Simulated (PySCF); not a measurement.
# Run report: C₄H₉ClSi, NMR shielding calculation

- system: C₄H₉ClSi
- method: GIAO PBE0/pcSseg-1 NMR shielding, non-relativistic, IEF-PCM chloroform (PySCF 2.14.0)

The geometry comes from this level: PBE0-D3(BJ)/def2-SVP. Figures and captions count atoms from 1; the log counts them from 0 in places.

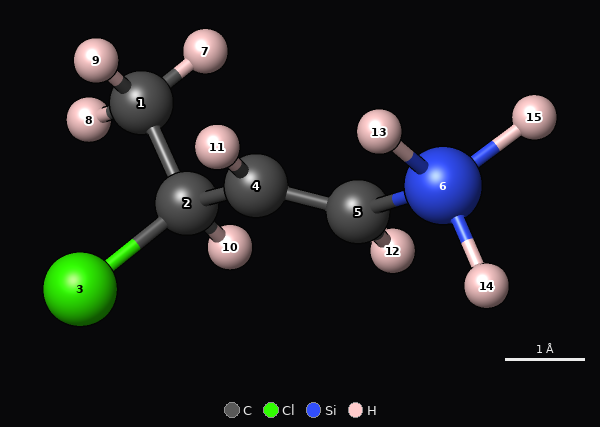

**Figure 1.** The structure as given in the input (ball-and-stick view, seen at a tilt; atoms are numbered from 1 in the order of the input).

Key numbers

```csv
quantity,value
outcome,converged
total energy,−906.995601 hartree
HOMO,−7.82 eV
LUMO,−0.75 eV
dipole moment,2.43 D
"isotropic shielding, C",21.0 to 157.6 ppm
"isotropic shielding, Cl",751.0 ppm
"isotropic shielding, Si",418.8 ppm
"isotropic shielding, H",24.8 to 29.9 ppm
hardware,"1 CPU thread, shared host"
wall time,62 s
peak memory,1 GiB
```

Input
```
{"job": {"xc": "PBE0", "basis": "pcSseg-1", "solvent": "chloroform", "kind": "nmr", "pop": true}, "charge": 0, "multiplicity": 1}
C     -2.267566     0.807735     0.240928
C     -1.431537    -0.424813    -0.039299
Cl    -2.058008    -1.804341     0.958034
C      0.015364    -0.237981     0.281297
C      1.011342    -0.341221    -0.609011
Si     2.809386    -0.063032    -0.184650
H     -1.924409     1.641569    -0.390916
H     -3.328084     0.613982     0.027562
H     -2.175774     1.107154     1.295467
H     -1.547369    -0.746716    -1.084278
H      0.224839     0.018528     1.328506
H      0.747781    -0.608952    -1.641971
H      2.916861     0.295198     1.261686
H      3.617542    -1.292222    -0.454215
H      3.385218     1.043103    -1.011053
```

The first line tells a small driver script what to run in PySCF; the rest is the geometry in Å.

Launch command:
```bash
OMP_NUM_THREADS=1 python <driver script> task.json out
```

What the program printed
```
coarse grid: 13176 points
cycle   1  E = -906.9282032535  dE =  3.126e-01  |g| = 3.503e-01  |ddm| = 3.327e+00
cycle   2  E = -906.9259864417  dE =  2.217e-03  |g| = 3.770e-01  |ddm| = 6.269e-01
cycle   3  E = -906.9593966017  dE = -3.341e-02  |g| = 6.554e-02  |ddm| = 3.207e-01
cycle   4  E = -906.9602536346  dE = -8.570e-04  |g| = 3.256e-02  |ddm| = 7.864e-02
cycle   5  E = -906.9605179406  dE = -2.643e-04  |g| = 6.044e-03  |ddm| = 2.887e-02
cycle   6  E = -906.9605262601  dE = -8.319e-06  |g| = 1.410e-03  |ddm| = 6.500e-03
final grid: 116856 points
cycle   7  E = -906.9955911144  dE = -2.718e-05  |g| = 6.241e-03  |ddm| = 2.211e-02
cycle   8  E = -906.9955874551  dE =  3.659e-06  |g| = 7.052e-03  |ddm| = 1.172e-02
cycle   9  E = -906.9956006364  dE = -1.318e-05  |g| = 1.156e-03  |ddm| = 6.830e-03
cycle  10  E = -906.9956009162  dE = -2.798e-07  |g| = 3.467e-04  |ddm| = 1.184e-03
cycle  11  E = -906.9956009456  dE = -2.933e-08  |g| = 6.590e-05  |ddm| = 2.960e-04
cycle  12  E = -906.9956009465  dE = -9.568e-10  |g| = 2.167e-05  |ddm| = 8.030e-05
```

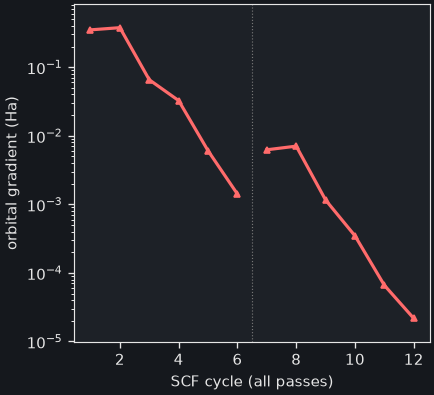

**Figure 2.** Convergence of the self-consistent field: orbital gradient against the SCF cycle. The dotted line marks the change from a coarse to the final integration grid. The first 6 cycles use a coarse grid, the final grid takes over at cycle 7, and the field converges after 12 cycles in all.

```
converged SCF energy = -906.9956009465

GIAO shielding tensors (ppm)
atom      isotropic    diamagn.    paramagn.     s11        s22        s33       span
  0 C      157.623     246.886     -89.263    136.826    154.327    181.717     44.891
  1 C      117.447     245.608    -128.161     97.762    112.610    141.968     44.207
  2 Cl     751.032    1147.115    -396.083    542.464    656.648   1053.983    511.519
  3 C       21.042     256.395    -235.353   -105.816     39.194    129.748    235.564
  4 C       56.781     258.988    -202.207    -46.514     49.825    167.033    213.547
  5 Si     418.843     879.004    -460.161    379.947    411.437    465.144     85.196
  6 H       29.902      29.254       0.647     25.502     27.547     36.657     11.155
  7 H       29.566      28.064       1.503     25.475     27.536     35.688     10.213
  8 H       29.717      29.132       0.584     26.611     28.181     34.358      7.747
  9 H       27.015      30.801      -3.786     23.877     25.557     31.609      7.732
 10 H       24.790      32.959      -8.169     20.882     23.715     29.772      8.890
 11 H       25.234      32.177      -6.943     22.825     24.027     28.851      6.026
 12 H       27.194      28.284      -1.090     24.098     26.576     30.909      6.811
 13 H       27.023      27.401      -0.378     24.062     25.113     31.893      7.832
 14 H       27.071      27.691      -0.620     24.120     25.133     31.961      7.841
```

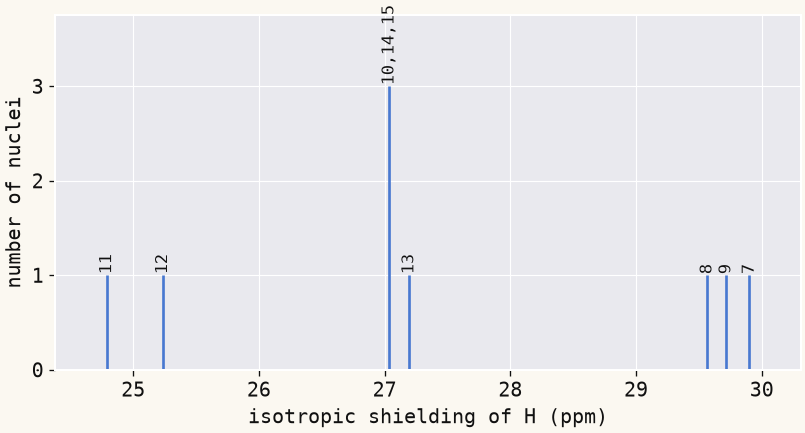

**Figure 3.** Isotropic shieldings of the hydrogen nuclei in this fixed geometry, labelled by atom number; shielding grows to the right, so chemical shift grows to the left. The least shielded is H11 (24.8 ppm), the most shielded H7 (29.9 ppm).

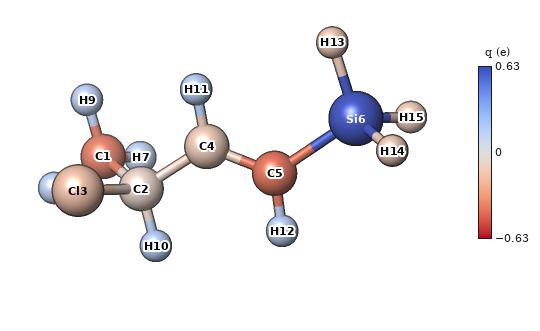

**Figure 4.** IAO charges, as the colour of each atom (ball-and-stick view, seen at a tilt; atoms are numbered from 1 in the order of the input). By element: C −0.43 to −0.07, Cl −0.15, Si +0.60 and H −0.12 to +0.17 e.

Hardware used: one thread of Intel Xeon at 2.5 GHz. The machine was shared with other jobs.
